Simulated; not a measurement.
# hcp Ru(0001) / fcc Ir(111) interface: transmission and 2AR, part 2 of 2

Aim: the specific resistance of the hcp Ru(0001) / fcc Ir(111) interface.

unnamed code; plane-wave DFT, PBE, PAW files; ballistic transport by layer matching (Landauer), zero bias; PAW set soft_1 (the session's first sound run).

So far, transmission per spin nearest the Fermi level: step 2 (transmission: PBE) 0.918.

## (6) Transmission: LDA

The functional changes to LDA at the same atoms, which shifts d bands against the Fermi level. To save time only the energies from -0.06 to 0.06 eV are solved. The mesh is 52×52 and the cutoff, the files' own for this level, 420 eV.

This step: plane-wave DFT, LDA, PAW files; ballistic transport by layer matching (Landauer), zero bias; PAW set soft_1.

input.yaml reads:

```yaml
crystal:
  lattice:
    - [2.7103328878, 0.0, 0.0]
    - [-1.3551664439, 2.3472171336, 0.0]
    - [0.0, 0.0, 45.6224312613]
  atoms:
    - { symbol: Ru, position: [0.0, 0.0, 0.0219190423] }
    - { symbol: Ru, position: [0.3333333333, 0.6666666667, 0.0686897794] }
    - { symbol: Ru, position: [0.0, 0.0, 0.1154605165] }
    - { symbol: Ru, position: [0.3333333333, 0.6666666667, 0.1622312536] }
    - { symbol: Ru, position: [0.0, 0.0, 0.2090019907] }
    - { symbol: Ru, position: [0.3333333333, 0.6666666667, 0.2557727277] }
    - { symbol: Ru, position: [0.0, 0.0, 0.3025434648] }
    - { symbol: Ru, position: [0.3333333333, 0.6666666667, 0.3493142019] }
    - { symbol: Ru, position: [0.0, 0.0, 0.396084939] }
    - { symbol: Ru, position: [0.3333333333, 0.6666666667, 0.4428556761] }
    - { symbol: Ru, position: [0.0, 0.0, 0.4896264132] }
    - { symbol: Ru, position: [0.3333333333, 0.6666666667, 0.5363971503] }
    - { symbol: Ir, position: [0.6666666667, 0.3333333333, 0.584157583] }
    - { symbol: Ir, position: [0.0, 0.0, 0.6329077113] }
    - { symbol: Ir, position: [0.3333333333, 0.6666666667, 0.6816578396] }
    - { symbol: Ir, position: [0.6666666667, 0.3333333333, 0.730407968] }
    - { symbol: Ir, position: [0.0, 0.0, 0.7791580963] }
    - { symbol: Ir, position: [0.3333333333, 0.6666666667, 0.8279082246] }
    - { symbol: Ir, position: [0.6666666667, 0.3333333333, 0.8766583529] }
    - { symbol: Ir, position: [0.0, 0.0, 0.9254084813] }
    - { symbol: Ir, position: [0.3333333333, 0.6666666667, 0.9741586096] }
kpoints:
  mp_grid: { grid: [16, 16, 1] }
hamiltonian:
  xc: lda
  pseudopotentials: { kind: paw, paw: { folder: soft_1 }, xc_functional: pbe }
scf:
  occupations: { method: fermi_dirac, width: 0.1 }
output:
  transmission:
    leads: [[5, 7], [15, 16]]
    kmesh: [52, 52]
    e_range: [-0.06, 0.06]
    de: 0.04
  write_potential: true
  write_density: true
  volumetric_format: npy
```

Launch:

```
$ dft run input.yaml --threads 4 --pin off --max-ram 15360MiB --backend cpu --events-out ev --progress --plain --runs-dir out
```

Numbers of over 12 decimals in the logs are rounded to 6 here.

The program printed:

```text
[...]
Crystal: 21 atoms, lattice volume = 290.238 Å³
Basis set: ecut = 420 eV, 5751 PW (Γ)
Bands: 207, of which v1, the nominal top of the filled ones, is band 173 counted from 1 (172 counted from 0)
Symmetry: 6 space group operations
[...]
k-points: 30 of 256 (time reversal used)
[...]
SCF iter   1: F=—  HF=-174091.555864 eV  |F-HF|=—  |Δ(HF+E_count)|=         —  Δρ=1.09e-1  dr2=4.73e1  ethr=3.10e-3  ⟨swp⟩=5.0  Hψ=19555  notcnv=0  defer=59
[...]
SCF iter  11: F=-174080.924855 eV  HF=-174080.924855 eV  |F-HF|=8.76e-9  |Δ(HF+E_count)|=  2.04e-10  Δρ=3.50e-7  dr2=8.88e-9  ethr=2.90e-11  ⟨swp⟩=6.5  Hψ=9674  notcnv=0
SCF 1 converged in 11 iterations: F = -174080.924855 eV  dr2 = 8.88e-9
[...]
transmission: 1262 of 12600 steps passed
transmission: 2520 of 12600 steps passed
[...]
transmission: 12600 of 12600 steps passed
SCF converged after 11 iterations
Free energy (F): -174080.924855 eV
[...]
Internal energy: -174080.304462 eV  (E = F + TS)
E sigma→0 (E₀):  -174080.614659 eV
Entropy (-TS):   -0.620393 eV (-29.543 meV/atom)
Fermi energy:    24.086005 eV
[...]
--- Band table (eV; the first three rows and the last of 30) ---
  k-point 0: bands = [... 169 lower, 22.8211, 22.8559, 22.8559, 22.9309, 22.9309, 23.0027, 23.0027, 23.1615, ... 30 higher]
  k-point 1: bands = [... 169 lower, 22.7048, 22.7823, 22.7907, 22.8955, 22.9563, 22.9663, 23.0473, 23.0676, ... 30 higher]
  k-point 2: bands = [... 169 lower, 22.4640, 22.5503, 22.6261, 22.6421, 22.6640, 22.8056, 22.9287, 22.9669, ... 30 higher]
  k-point 29: bands = [... 169 lower, 24.4648, 24.5358, 24.6319, 24.6523, 24.8085, 24.8463, 24.8995, 24.9340, ... 30 higher]
--- Transmission ---
  basis      : 55 plane waves across, 50 finite elements along
  points     : 252, standing for a mesh of 52 x 52
[...]
channels       : 1.406805e0 a spin
[...]
slowest decay  : 0.0439 /Å at (0.2885, 0.0962)
[...]
channels       : 1.585059e0 a spin
[...]
slowest decay  : 0.1044 /Å at (0.4038, 0.1731)
  junction   : crystal 0 to crystal 1, 13.43 to 33.74 Å
    transmission   : 9.200787e-1 a spin
[...]
```

Wall time 1.8 min (4 threads of Arm Neoverse V2, shared host); peak memory 2.2 GiB.

This step gave:

```yaml
free_energy: -174080.9249 eV
energy_at_zero_smearing: -174080.6147 eV
fermi_energy: 24.09 eV
step_of_the_lead_s_potential: 3.6 meV
step_of_the_upper_lead_s_potential: 1.8 meV
```

Per spin. Transmission, zone mean against energy, zero at the Fermi level:

| energy (eV) | transmission, zone mean |
| --- | --- |
| -0.0600 | 0.923 |
| -0.0200 | 0.920 |
| 0.0200 | 0.915 |
| 0.0600 | 0.915 |

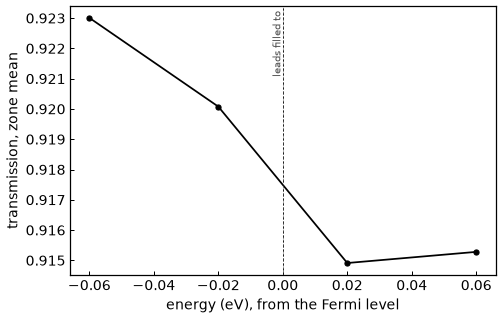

Transmission, zone mean, plotted against energy.

Over the solved energies the transmission per spin lies between 0.915 and 0.923, out of 1.39 channels of the lead on average (up to 1.42).

## (7) Resistance: LDA

This step: plane-wave DFT, LDA, PAW files; ballistic transport by layer matching (Landauer), zero bias; specific resistance of one interface, 1/T less the mean of the leads' 1/N; PAW set soft_1.

Numbers from this step:

```yaml
area_resistance: 0.3405 fΩ m²
t_over_the_leads_mean_channel_count: 0.6160
twice_the_interface_resistance_2ar_or_2ar_star_for_magnets: 0.6810 fΩ m²
```

Twice the interface resistance is 0.681 fΩ m² here, against 0.685 in the first run; 61.6 % of the two leads' mean channel count pass, 61.5 % before.

## (8) Transmission: r2SCAN, cutoff 500 eV

The same with r2SCAN, the dearer rung. To save time only the energies from -0.06 to 0.06 eV are solved. The mesh is 52×52 and the cutoff, the files' own for this level, 500 eV.

This step: plane-wave DFT, r2SCAN, PAW files; ballistic transport by layer matching (Landauer), zero bias; PAW set soft_1.

Changes to input.yaml since step 6:

```diff
@@ -30,4 +30,4 @@
 hamiltonian:
-  xc: lda
-  pseudopotentials: { kind: paw, paw: { folder: soft_1 }, xc_functional: pbe }
+  xc: r2scan
+  pseudopotentials: { kind: paw, paw: { folder: soft_1 } }
 scf:
```

The program printed:

```text
[...]
Crystal: 21 atoms, lattice volume = 290.238 Å³
Basis set: ecut = 500 eV, 7223 PW (Γ), exchange–correlation on 80×80×1440 points (64 copies of the dense FFT grid, shifted against one another)
Bands: 207, of which v1, the nominal top of the filled ones, is band 173 counted from 1 (172 counted from 0)
Symmetry: 6 space group operations
[...]
k-points: 30 of 256 (time reversal used)
[...]
SCF iter   1: F=—  HF=-178245.634128 eV  |F-HF|=—  |Δ(HF+E_count)|=         —  Δρ=9.85e-2  dr2=6.64e1  dr2_τ=1.12e0  ethr=3.10e-3  ⟨swp⟩=5.5  Hψ=20263  notcnv=0  defer=55
[...]
SCF iter  17: F=-178239.545803 eV  HF=-178239.545803 eV  |F-HF|=5.13e-8  |Δ(HF+E_count)|=   2.05e-8  Δρ=2.21e-6  dr2=6.10e-8  dr2_τ=2.34e-9  ethr=2.90e-11  ⟨swp⟩=6.7  Hψ=13294  notcnv=0
SCF 1 converged in 17 iterations: F = -178239.545803 eV  dr2 = 6.10e-8
[...]
transmission: 1262 of 12600 steps passed
transmission: 2520 of 12600 steps passed
[...]
transmission: 12600 of 12600 steps passed
SCF converged after 17 iterations
Free energy (F): -178239.545803 eV
[...]
Internal energy: -178238.952141 eV  (E = F + TS)
E sigma→0 (E₀):  -178239.248972 eV
Entropy (-TS):   -0.593663 eV (-28.270 meV/atom)
Fermi energy:    24.241009 eV
[...]
--- Band table (eV; the first three rows and the last of 30) ---
  k-point 0: bands = [... 169 lower, 22.8786, 22.9110, 22.9110, 22.9979, 22.9979, 23.0979, 23.0979, 23.2536, ... 30 higher]
  k-point 1: bands = [... 169 lower, 22.7871, 22.8540, 22.8709, 22.9749, 23.0244, 23.0917, 23.1378, 23.1467, ... 30 higher]
  k-point 2: bands = [... 169 lower, 22.5527, 22.6397, 22.7207, 22.7376, 22.7396, 22.8915, 23.0217, 23.0561, ... 30 higher]
  k-point 29: bands = [... 169 lower, 24.6646, 24.7392, 24.8434, 24.8584, 25.0125, 25.0610, 25.0913, 25.1288, ... 30 higher]
--- Transmission ---
  basis      : 61 plane waves across, 50 finite elements along
  points     : 252, standing for a mesh of 52 x 52
[...]
channels       : 1.406805e0 a spin
[...]
slowest decay  : 0.0489 /Å at (0.3077, 0.0000)
[...]
channels       : 1.562870e0 a spin
[...]
slowest decay  : 0.0112 /Å at (0.3462, 0.3077)
  junction   : crystal 0 to crystal 1, 13.43 to 33.74 Å
    transmission   : 9.087654e-1 a spin
[...]
```

Elapsed: 3.5 min, on 4 threads; peak memory 3.1 GiB.

Numbers from this step:

```
free energy                        : -178239.5458 eV
energy at zero smearing            : -178239.2490 eV
Fermi energy                       : 24.24 eV
step of the lead's potential       : 4.2 meV
step of the upper lead's potential : 1.4 meV
```

Per spin. Transmission, zone mean against energy, zero at the Fermi level:

| energy (eV) | transmission, zone mean |
| --- | --- |
| -0.0600 | 0.913 |
| -0.0200 | 0.909 |
| 0.0200 | 0.905 |
| 0.0600 | 0.903 |

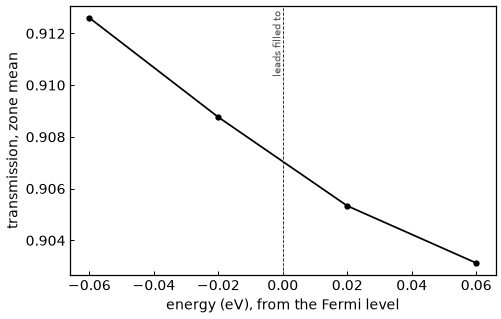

Transmission, zone mean against energy.

Over the solved energies the transmission per spin lies between 0.903 and 0.913, out of 1.39 channels of the lead on average (up to 1.42).

## (9) Resistance: r2SCAN

This step: plane-wave DFT, r2SCAN, PAW files; ballistic transport by layer matching (Landauer), zero bias; specific resistance of one interface, 1/T less the mean of the leads' 1/N; PAW set soft_1.

Numbers from this step:

| Property | Result |
| --- | --- |
| area resistance | 0.3474 fΩ m² |
| T over the leads' mean channel count | 0.6137 |
| twice the interface resistance (2AR, or 2AR* for magnets) | 0.6949 fΩ m² |

Twice the interface resistance is 0.695 fΩ m² here, against 0.685 in the first run; 61.4 % of the two leads' mean channel count pass, 61.5 % before.

## (10) Transmission: PBE with spin-orbit coupling, k-mesh 13×13×1, least span asked of the mesh across the current 70 Å

Heavy elements are present, so the run is repeated with two-component spinors; it costs several times more and takes a coarser mesh. To save time only the energies from -0.04 to 0.04 eV are solved. The mesh is 30×30 and the cutoff, the files' own for this level, 420 eV.

This step: plane-wave DFT, PBE, fully relativistic PAW files, spin-orbit coupling; ballistic transport by layer matching (Landauer), zero bias; PAW set soft_1.

Changes to input.yaml since step 8:

```diff
@@ -28,6 +28,6 @@
 kpoints:
-  mp_grid: { grid: [16, 16, 1] }
+  mp_grid: { grid: [13, 13, 1] }
 hamiltonian:
-  xc: r2scan
-  pseudopotentials: { kind: paw, paw: { folder: soft_1 } }
+  xc: pbe
+  pseudopotentials: { kind: paw_fr, paw: { folder: soft_1 } }
 scf:
@@ -37,7 +37,7 @@
     leads: [[5, 7], [15, 16]]
-    kmesh: [52, 52]
-    e_range: [-0.06, 0.06]
+    kmesh: [30, 30]
+    e_range: [-0.04, 0.04]
     de: 0.04
-  write_potential: true
-  write_density: true
-  volumetric_format: npy
+magnetization:
+  noncollinear: true
+  spin_orbit: true
```

The program printed:

```text
[...]
non-collinear run that drives no moment, with spin-orbit: no starting moment large enough to seed its density (crystal.atoms[].spin), no starting occupations that ask for one, no magnetisation constraint and no magnetic field, so the semilocal B_xc is pinned to zero
Crystal: 21 atoms, lattice volume = 290.238 Å³
Basis set: ecut = 420 eV, 5751 PW (Γ)
Bands: 414, of which v1, the nominal top of the filled ones, is band 345 counted from 1 (344 counted from 0)
Symmetry: 6 space group operations + 6 with time reversal
[...]
k-points: 21 of 169 (time reversal used)
Projection manifold: j_resolved (fully-relativistic pseudo-atomic orbitals)
[...]
SCF iter   1: F=—  HF=-178291.319697 eV  |F-HF|=—  |Δ(HF+E_count)|=         —  Δρ=9.99e-2  dr2=5.67e1  dr2_m=0.00e0 (ungated)  ethr=3.10e-3  |M|=0.00e0 ∫|m|=0.00e0 μB  |m|>n=0.0e0 m-floor=0.0e0 τ_xc=0.0e0  β_m=0.30  ⟨swp⟩=5.7  Hψ=37686  notcnv=0  defer=102
[...]
spin=Noncollinear: Kerker preconditioning applied to the charge; magnetization (m_x, m_y, m_z) channels mix plain (no charge-response kernel on spin).
SCF iter   2: F=—  HF=-178286.349567 eV  |F-HF|=—  |Δ(HF+E_count)|=    4.97e0  Δρ=6.30e-2  dr2=1.22e2  dr2_m=0.00e0 (ungated)  ethr=3.10e-3  |M|=0.00e0 ∫|m|=0.00e0 μB  |m|>n=0.0e0 m-floor=0.0e0 τ_xc=0.0e0  β_m=0.51  ⟨swp⟩=2.1  Hψ=14159  notcnv=0  defer=224
[...]
SCF iter  16: F=-178282.516967 eV  HF=-178282.516967 eV  |F-HF|=4.78e-8  |Δ(HF+E_count)|=   6.17e-9  Δρ=1.77e-6  dr2=5.18e-8  dr2_m=0.00e0 (ungated)  ethr=2.90e-11  |M|=0.00e0 ∫|m|=0.00e0 μB  |m|>n=0.0e0 m-floor=0.0e0 τ_xc=0.0e0  ⟨swp⟩=6.2  Hψ=24678  notcnv=0
SCF 1 converged in 16 iterations: F = -178282.516967 eV  dr2 = 5.18e-8
[...]
transmission: 456 of 4550 steps passed
transmission: 924 of 4550 steps passed
[...]
transmission: 4550 of 4550 steps passed
SCF converged after 16 iterations
Magnetization: |M| = 0.0000 μB,  M = (+0.0000, +0.0000, +0.0000) μB
Absolute magnetization: 0.0000 μB (∫|m|)
  site 0: m = (+0.0000, +0.0000, +0.0000) μB, |m| = 0.0000 μB  (R = 1.09 Å)
  site 1: m = (+0.0000, +0.0000, +0.0000) μB, |m| = 0.0000 μB  (R = 1.09 Å)
  site 2: m = (+0.0000, +0.0000, +0.0000) μB, |m| = 0.0000 μB  (R = 1.09 Å)
  site 3: m = (+0.0000, +0.0000, +0.0000) μB, |m| = 0.0000 μB  (R = 1.09 Å)
  site 4: m = (+0.0000, +0.0000, +0.0000) μB, |m| = 0.0000 μB  (R = 1.09 Å)
  site 5: m = (+0.0000, +0.0000, +0.0000) μB, |m| = 0.0000 μB  (R = 1.09 Å)
  site 6: m = (+0.0000, +0.0000, +0.0000) μB, |m| = 0.0000 μB  (R = 1.09 Å)
  site 7: m = (+0.0000, +0.0000, +0.0000) μB, |m| = 0.0000 μB  (R = 1.09 Å)
  site 8: m = (+0.0000, +0.0000, +0.0000) μB, |m| = 0.0000 μB  (R = 1.09 Å)
  site 9: m = (+0.0000, +0.0000, +0.0000) μB, |m| = 0.0000 μB  (R = 1.09 Å)
  site 10: m = (+0.0000, +0.0000, +0.0000) μB, |m| = 0.0000 μB  (R = 1.09 Å)
  site 11: m = (+0.0000, +0.0000, +0.0000) μB, |m| = 0.0000 μB  (R = 1.09 Å)
  site 12: m = (+0.0000, +0.0000, +0.0000) μB, |m| = 0.0000 μB  (R = 1.11 Å)
  site 13: m = (+0.0000, +0.0000, +0.0000) μB, |m| = 0.0000 μB  (R = 1.12 Å)
  site 14: m = (+0.0000, +0.0000, +0.0000) μB, |m| = 0.0000 μB  (R = 1.12 Å)
  site 15: m = (+0.0000, +0.0000, +0.0000) μB, |m| = 0.0000 μB  (R = 1.12 Å)
  site 16: m = (+0.0000, +0.0000, +0.0000) μB, |m| = 0.0000 μB  (R = 1.12 Å)
  site 17: m = (+0.0000, +0.0000, +0.0000) μB, |m| = 0.0000 μB  (R = 1.12 Å)
  site 18: m = (+0.0000, +0.0000, +0.0000) μB, |m| = 0.0000 μB  (R = 1.12 Å)
  site 19: m = (+0.0000, +0.0000, +0.0000) μB, |m| = 0.0000 μB  (R = 1.12 Å)
  site 20: m = (+0.0000, +0.0000, +0.0000) μB, |m| = 0.0000 μB  (R = 1.11 Å)
Free energy (F): -178282.516967 eV
[...]
Internal energy: -178281.868961 eV  (E = F + TS)
E sigma→0 (E₀):  -178282.192964 eV
Entropy (-TS):   -0.648006 eV (-30.857 meV/atom)
Fermi energy:    24.477801 eV
[...]
--- Band table (eV; the first three rows and the last of 21) ---
  k-point 0: bands = [... 341 lower, 23.3019, 23.3157, 23.3157, 23.3725, 23.3725, 23.3846, 23.3846, 23.4684, ... 65 higher]
  k-point 1: bands = [... 341 lower, 23.1343, 23.1780, 23.1782, 23.2125, 23.2310, 23.3100, 23.3226, 23.3936, ... 65 higher]
  k-point 2: bands = [... 341 lower, 22.9533, 22.9677, 22.9828, 23.0847, 23.0946, 23.1742, 23.1764, 23.2008, ... 65 higher]
  k-point 20: bands = [... 341 lower, 24.9432, 25.0222, 25.0276, 25.0696, 25.0988, 25.1993, 25.2059, 25.2221, ... 65 higher]
--- Transmission ---
  basis      : 55 plane waves across, 50 finite elements along
  points     : 91, standing for a mesh of 30 x 30
[...]
channels       : 2.644444e0 of both spins
[...]
slowest decay  : 0.0527 /Å at (0.3000, 0.0333)
[...]
channels       : 2.937778e0 of both spins
[...]
slowest decay  : 0.0789 /Å at (0.3333, 0.3333)
  junction   : crystal 0 to crystal 1, 13.43 to 33.74 Å
    transmission   : 1.740844e0 of both spins
[...]
```

Run time: 13 min. Hardware: 4 threads; peak memory 8.7 GiB; 49 min of CPU time.

This step gave:

* free energy: -178282.5170 eV
* energy at zero smearing: -178282.1930 eV
* Fermi energy: 24.48 eV
* step of the lead's potential: 2.3 meV
* step of the upper lead's potential: 0.5 meV

Both spins together. The transmission, zone mean by energy, zero at the Fermi level:

```csv
energy (eV),"transmission, zone mean"
-0.0400,1.77
0.0000,1.74
0.0400,1.77
```

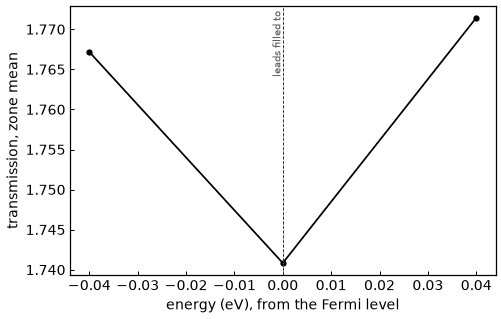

Transmission, zone mean, plotted against energy.

Over the solved energies the transmission, both spins together, lies between 1.74 and 1.77, out of 2.72 channels of the lead on average (up to 2.75).

## (11) Resistance: PBE with spin-orbit coupling

This step: plane-wave DFT, PBE, fully relativistic PAW files, spin-orbit coupling; ballistic transport by layer matching (Landauer), zero bias; specific resistance of one interface, 1/T less the mean of the leads' 1/N; PAW set soft_1.

Numbers from this step:

- area resistance: 0.3542 fΩ m²
- T over the leads' mean channel count: 0.6192
- twice the interface resistance (2AR, or 2AR* for magnets): 0.7084 fΩ m²

Twice the interface resistance is 0.708 fΩ m² here, against 0.685 in the first run; 61.9 % of the two leads' mean channel count pass, 61.5 % before.

## (12) What came out

* 2AR, PBE: 0.685 fΩ m²
* 2AR, LDA: 0.681 fΩ m²
* 2AR, r2SCAN: 0.695 fΩ m²
* 2AR, PBE with spin-orbit coupling: 0.708 fΩ m²

**Reading.** One interface gives 2AR = 0.685 fΩ m² (PBE). The functionals span 0.681 to 0.695 fΩ m². A mesh a third as fine gives 0.644 against 0.685 fΩ m². Spin-orbit coupling changes it from 0.69 to 0.71 fΩ m², on a coarser mesh. The formula assumes diffuse scattering between interfaces; layers sit on ideal sites at each metal's own atomic volume.

[Logs are printed without paths, hosts, clocks, repeated set-up lines and the standing remarks that a program may print on its own settings, such as how far it seeks lower states.]

[Hosts, paths, dates, database ids (printed as entryN), source tags and the programs' standing remarks are cut or masked in the printed files.]
